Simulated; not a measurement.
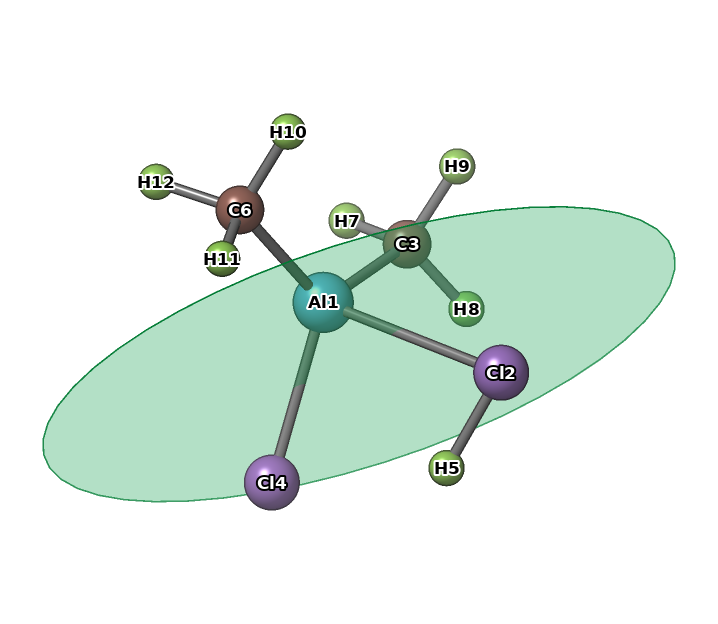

A disc through the centre of mass is drawn in. Distant atoms are faded towards the background colour. The computed structure is the end point of a PBE0-D4/def2-TZVP optimisation.

Is the plane of the disc a mirror plane of the structure?

No. The point group is Cs, with 1 mirror plane, and this plane isn't one of its mirror planes.

Time and hardware: the PBE0-D4/def2-TZVP run behind this (12 atoms in its input) took 72 s on 8 threads of Intel Xeon Platinum 8488C. The host was shared, so the time is rough. The program was a development build.
